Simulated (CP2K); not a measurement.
# C2HClF2 (SMILES F/C=C(\F)Cl): AM1

Aim: the vertical electron affinity of C2HClF2 at AM1, from 2 runs. 

Program for the calculation: CP2K 2026.2.

4 further runs of the same task are left out: 2 that didn't finish, 2 set aside as unsound or not needed.

## Step 1: The molecule

C2HClF2: 6 atoms, total charge 0, spin state singlet. SMILES: `F/C=C(\F)Cl`. Geometry: relaxed at PBE0-D4/def2-TZVP.

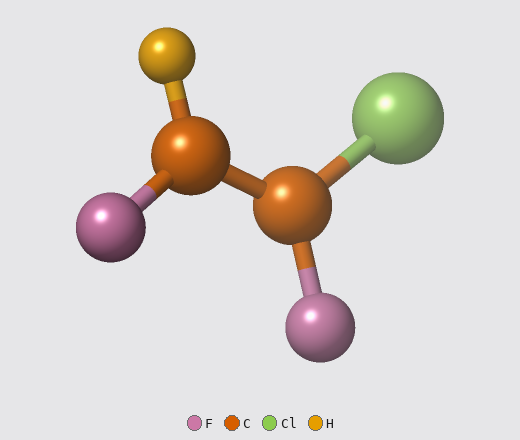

The structure, seen from a chosen angle (fluorine pink, carbon orange, chlorine green, hydrogen amber).

## Step 2: Energy and forces at AM1

The input, molecule.inp:

```
&GLOBAL
  PROJECT molecule
  RUN_TYPE ENERGY_FORCE
  PRINT_LEVEL MEDIUM
&END GLOBAL

&FORCE_EVAL
  METHOD Quickstep
  &DFT
    CHARGE 0
    MULTIPLICITY 1
    &QS
      METHOD AM1
      EPS_DEFAULT 1.0E-10
      &SE
        &COULOMB
          CUTOFF [angstrom] 50
          RC_RANGE [angstrom] 0
        &END COULOMB
        &EXCHANGE
          CUTOFF [angstrom] 50
          RC_RANGE [angstrom] 0
        &END EXCHANGE
      &END SE
    &END QS
    &POISSON
      PERIODIC NONE
      POISSON_SOLVER ANALYTIC
    &END POISSON
    &SCF
      SCF_GUESS ATOMIC
      EPS_SCF 1.0E-06
      MAX_SCF 50
      &OT ON
        MINIMIZER DIIS
        PRECONDITIONER FULL_SINGLE_INVERSE
      &END OT
      &OUTER_SCF
        EPS_SCF 1.0E-06
        MAX_SCF 8
      &END OUTER_SCF
    &END SCF
    &PRINT
      &MOMENTS
        PERIODIC F
        REFERENCE COM
        MAX_MOMENT 1
      &END MOMENTS
      &MO_CUBES
        NLUMO 5
        NHOMO -1
        WRITE_CUBE F
      &END MO_CUBES
      &HIRSHFELD OFF
      &END HIRSHFELD
    &END PRINT
  &END DFT
  &SUBSYS
    &CELL
      ABC [angstrom] 16.7 18.5 19.1
      PERIODIC NONE
    &END CELL
    &COORD
      F      0.146600    -1.084800     1.451900
      C     -0.051300     0.001600     0.711600
      C      0.060900    -0.043500    -0.606500
      F      0.370700    -1.149700    -1.255800
      Cl    -0.180800     1.313400    -1.603300
      H     -0.304100     0.899300     1.256000
    &END COORD
    &TOPOLOGY
      &CENTER_COORDINATES
      &END CENTER_COORDINATES
    &END TOPOLOGY
  &END SUBSYS
  &PRINT
    &FORCES ON
    &END FORCES
  &END PRINT
&END FORCE_EVAL
```

Launch:

```sh
$ OMP_NUM_THREADS=1 cp2k.psmp -i molecule.inp > molecule.out 2>&1
```

The program printed:

```text
CP2K| version string:                                       CP2K version 2026.2
[...]
 GLOBAL| Method name                                                        CP2K
[...]
 GLOBAL| Run type                                                   ENERGY_FORCE
[...]
                             - Atoms:                                          6
[...]
                             - Spherical basis functions:                     21
[...]
 Number of electrons:                                                         30
[...]
     1 OT DIIS     0.80E-01    0.0     0.37212925       -53.9952753512 -5.40E+01
[...]
    14 OT DIIS     0.80E-01    0.0     0.00000074       -59.2859359875 -1.07E-10
  *** SCF run converged in    14 steps ***
  Core-core repulsion energy [eV]:                           2165.68442409871204
  Core Hamiltonian energy [eV]:                             -2653.39754917688924
  Two-electron integral energy [eV]:                        -2251.07847274594769
  Electronic energy [eV]:                                   -3778.93678554986263
  Total energy [eV]:                                        -1613.25236145115082
  Atomic reference energy [eV]:                              1609.78337176340983
  Heat of formation [kcal/mol]:                               -79.99680896064562
[...]
 SE_DIPOLE| Moment [Debye]          0.38906200      -1.47819226      -0.54457133
 SE_DIPOLE| Derivative [a.u.]       0.00000000       0.00000000       0.00000000
 *** WARNING in qs_scf_post_se.F:140 :: Printing of MO cube files not ***
 *** implemented for Semi-Empirical method.                           ***
 ENERGY| Total FORCE_EVAL ( QS ) energy [hartree]            -59.285935987531900
 FORCES| Atomic forces [hartree/bohr]
 FORCES|   Atom     x               y               z               |f|
 FORCES|      1  3.17247282E-03 -2.04202013E-02  2.10754020E-02   2.95164662E-02
 FORCES|      2 -5.43263034E-03  1.10818632E-02  3.65561153E-02   3.85832960E-02
 FORCES|      3 -2.42675170E-03  2.38363249E-02 -4.10371216E-02   4.75195208E-02
 FORCES|      4  1.17866011E-02 -4.23204785E-02 -2.39996899E-02   5.00592847E-02
 FORCES|      5 -3.07449188E-03  1.38429933E-02 -2.27431912E-03   1.43615281E-02
 FORCES|      6 -4.02519996E-03  1.39794984E-02  9.67961332E-03   1.74735092E-02
 FORCES| Sum     2.49800181E-16 -3.33066907E-16 -4.44089210E-16
 FORCES| Total atomic force                                       6.08727296E-16
[...]
```

It took 1.1 s on 1 thread of Arm Neoverse N1, shared host; peak memory 0.14 GiB.

## Step 3: The doublet anion

The input, gas.inp:

```
&GLOBAL
 PROJECT_NAME gas
 RUN_TYPE ENERGY_FORCE
 PRINT_LEVEL MEDIUM
&END
&FORCE_EVAL
 METHOD QUICKSTEP
 &DFT
  CHARGE -1
  MULTIPLICITY 2
  UNRESTRICTED_KOHN_SHAM T
  # Quickstep
  &QS
   METHOD AM1
   EPS_DEFAULT 1.0E-10
   &SE
    &COULOMB
     CUTOFF [angstrom] 50
     RC_RANGE [angstrom] 0
    &END
    &EXCHANGE
     CUTOFF [angstrom] 50
     RC_RANGE [angstrom] 0
    &END
   &END
  &END
  # isolated system
  &POISSON
   PERIODIC NONE
   POISSON_SOLVER ANALYTIC
  &END
  &SCF
   SCF_GUESS ATOMIC
   EPS_SCF 1.0E-06
   MAX_SCF 80
   &DIAGONALIZATION
    ALGORITHM STANDARD
   &END
   &MIXING
    METHOD DIRECT_P_MIXING
    ALPHA 0.4
   &END
  &END
  # extra output
  &PRINT
   &MOMENTS
    PERIODIC F
    REFERENCE COM
    MAX_MOMENT 1
   &END
   &MO ON
    ENERGIES T
    OCCUPATION_NUMBERS T
    NDIGITS 6
    &EACH
     QS_SCF 0
    &END
    ADD_LAST NUMERIC
   &END
   &HIRSHFELD OFF
   &END
  &END
 &END
 # structure
 &SUBSYS
  # box in angstrom
  &CELL
   ABC 16.7 18.5 19.1
   PERIODIC NONE
  &END
  &COORD
   F      0.146600    -1.084800     1.451900
   C     -0.051300     0.001600     0.711600
   C      0.060900    -0.043500    -0.606500
   F      0.370700    -1.149700    -1.255800
   Cl    -0.180800     1.313400    -1.603300
   H     -0.304100     0.899300     1.256000
  &END
  &TOPOLOGY
   &CENTER_COORDINATES
   &END
  &END
 &END
 &PRINT
  &FORCES ON
  &END
 &END
&END
```

Launch:

```sh
$ OMP_NUM_THREADS=1 cp2k.psmp gas.inp > gas.out
```

The program printed:

```text
CP2K| version string:                                       CP2K version 2026.2
[...]
 GLOBAL| Method name                                                        CP2K
[...]
 GLOBAL| Run type                                                   ENERGY_FORCE
[...]
                             - Atoms:                                          6
[...]
                             - Spherical basis functions:                     21
[...]
 Number of electrons:                                                         16
[...]
     1 P_Mix/Diag. 0.40E+00    0.0     0.44996449       -54.4764555033 -5.45E+01
[...]
    27 DIIS/Diag.  0.12E-06    0.0     0.00000031       -59.2962183377 -8.10E-13
  *** SCF run converged in    27 steps ***
  Core-core repulsion energy [eV]:                           2165.68442409871204
  Core Hamiltonian energy [eV]:                             -2716.88215984604312
  Two-electron integral energy [eV]:                        -2124.66884536271345
  Electronic energy [eV]:                                   -3779.21658252740008
  Total energy [eV]:                                        -1613.53215842868781
  Atomic reference energy [eV]:                              1609.78337176340983
  Heat of formation [kcal/mol]:                               -86.44908105557366
[...]
 SE_DIPOLE| Moment [Debye]         -0.11189756       0.90713508      -1.30914484
 SE_DIPOLE| Derivative [a.u.]       0.00000000       0.00000000       0.00000000
 ENERGY| Total FORCE_EVAL ( QS ) energy [hartree]            -59.296218337676805
 FORCES| Atomic forces [hartree/bohr]
 FORCES|   Atom     x               y               z               |f|
 FORCES|      1  5.99498344E-03 -3.94654696E-02  4.24247844E-02   5.82522571E-02
 FORCES|      2 -7.24532119E-03  1.74616176E-02  4.07160503E-02   4.48909737E-02
 FORCES|      3  2.79863281E-03 -2.74814926E-03 -2.78728825E-02   2.81475088E-02
 FORCES|      4  1.45733582E-02 -5.60180147E-02 -1.84447285E-02   6.07503807E-02
 FORCES|      5 -1.33293590E-02  7.11049016E-02 -4.36346594E-02   8.44840952E-02
 FORCES|      6 -2.79229422E-03  9.66511444E-03  6.81143559E-03   1.21493621E-02
 FORCES| Sum    -2.22044605E-16  1.11022302E-16 -4.44089210E-16
 FORCES| Total atomic force                                       5.08768105E-16
[...]
```

Run time: 0.49 s. Hardware: 1 thread of Arm Neoverse N1, shared host; peak memory 0.14 GiB.

## Step 4: Outcome

At AM1:

```
                                                  quantity           value
                             singlet C2HClF2: total energy    -59.28594 Eh
                            singlet C2HClF2: dipole moment          1.62 D
singlet C2HClF2: heat of formation at this unrelaxed shape  -80.0 kcal/mol
                 singlet C2HClF2: largest force on an atom      2.574 eV/Å
                               doublet anion: total energy    -59.29622 Eh
         doublet anion: HOMO energy (highest over α and β)        -0.85 eV
  doublet anion: heat of formation at this unrelaxed shape  -86.4 kcal/mol
                   doublet anion: largest force on an atom      4.344 eV/Å
         vertical electron affinity (to the doublet anion)        0.280 eV
```

In words: At fixed nuclei the extra electron is bound by 0.28 eV (6.5 kcal/mol). The largest force (singlet C2HClF2) is 2.57 eV/Å: the shape isn't a stationary point for this species at this level. A minimal valence basis can't be trusted even for the sign of an electron affinity.
